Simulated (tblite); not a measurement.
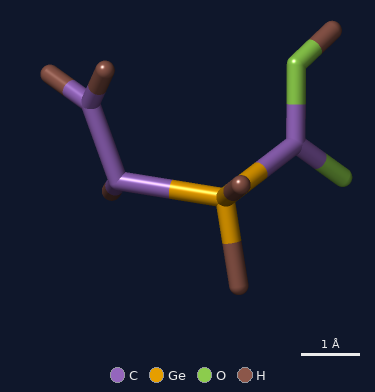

This is the input geometry for a relaxation of C₃H₆GeO₂ (charge +1, multiplicity 2). Style: stick. Shown at a tilt.

All numbers below come from GFN2-xTB geometry optimisation, gas phase in tblite 0.8.0.

```xyz
12

C    -1.9923    0.7389    0.1644
C    -1.4968   -0.5104   -0.4391
Ge    0.1944   -1.1221    0.2841
C     1.6838   -0.0343   -0.2016
O     2.6303   -0.4611   -0.9302
O     1.7286    1.2525    0.3000
H    -1.9165    1.0083    1.2061
H    -2.4977    1.4849   -0.4661
H    -1.3723   -0.3637   -1.5229
H     0.4291   -2.5302   -0.3566
H     0.1333   -1.3645    1.8213
H     2.4773    1.9010    0.1145
```

**Predict the outcome.**

O5 moves most after the best rigid fit: 0.51 Å. By element the largest moves are O 0.51 Å, H 0.49 Å, C 0.43 Å, Ge 0.11 Å. Near-neighbour distances that change, for instance: Ge3–C4 1.907 → 2.152 Å, C1–C2 1.473 → 1.325 Å, C4–O6 1.382 → 1.275 Å, C4–O5 1.268 → 1.173 Å. Bond angles that change, for instance: C2–Ge3–C4 114.0° → 95.5°, O5–C4–O6 119.8° → 137.7°, C1–C2–H9 109.2° → 122.6°. Among other motions, groups turn about Ge3–C4 by about 25°. Over 104 geometry steps the energy falls by 49.7 kcal/mol.

The structure at the end:

```xyz
12

C    -1.9892    0.7310    0.0649
C    -1.2540   -0.1739   -0.5648
Ge    0.1578   -1.1871    0.3581
C     1.7781    0.0591   -0.3151
O     2.3354   -0.2671   -1.2945
O     1.8587    0.9938    0.5478
H    -1.7744    1.0659    1.0719
H    -2.8664    1.1699   -0.3944
H    -1.4302   -0.4541   -1.5972
H     0.4304   -2.5633   -0.1871
H     0.1808   -1.0330    1.8594
H     2.5743    1.6581    0.4249
```

The end point in the same view:

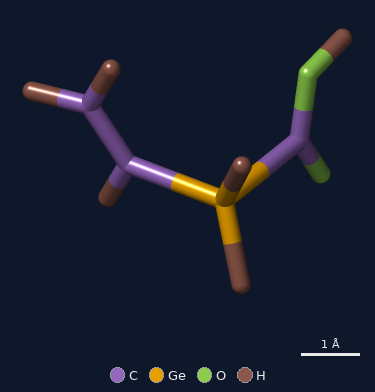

Timing: the GFN2-xTB geometry optimisation behind this (12 atoms in its input) took 0.55 s on one thread of Intel Xeon Platinum 8488C, with a peak memory of 0.18 GiB. The host was shared with other jobs.
